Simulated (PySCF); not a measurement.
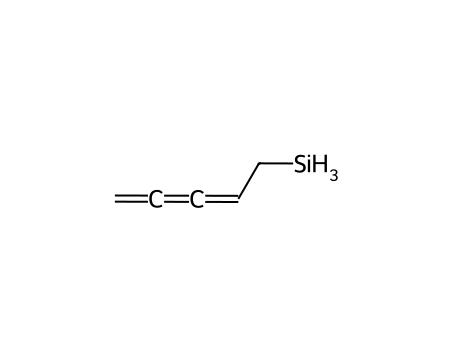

The drawing above gives the connectivity. Computed geometry: PBE0-D3(BJ)/def2-SVP optimisation. No frequency run is at hand to confirm it as a minimum.

Describe the 3D structure.

The molecule is C5H8Si. As SMILES it reads `C=C=C=CC[SiH3]`. It has no ring. Among its groups: Si–H bond. The point group is C1. Coordination: 2 C trigonal planar; 2 C linear; 1 C tetrahedral; 1 Si tetrahedral.

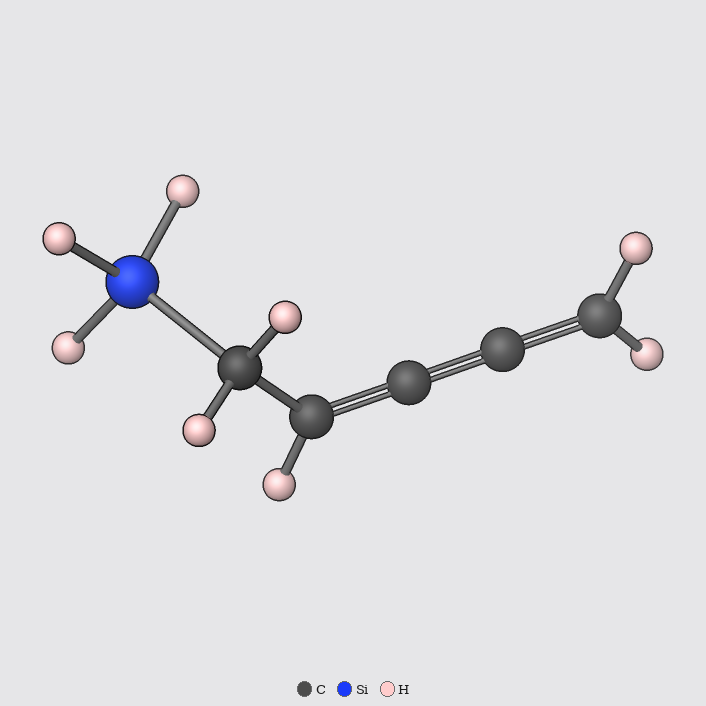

The PBE0-D3(BJ)/def2-SVP geometry optimisation behind this (14 atoms in its input) needed 27 s of wall time on one thread (processor not recorded).
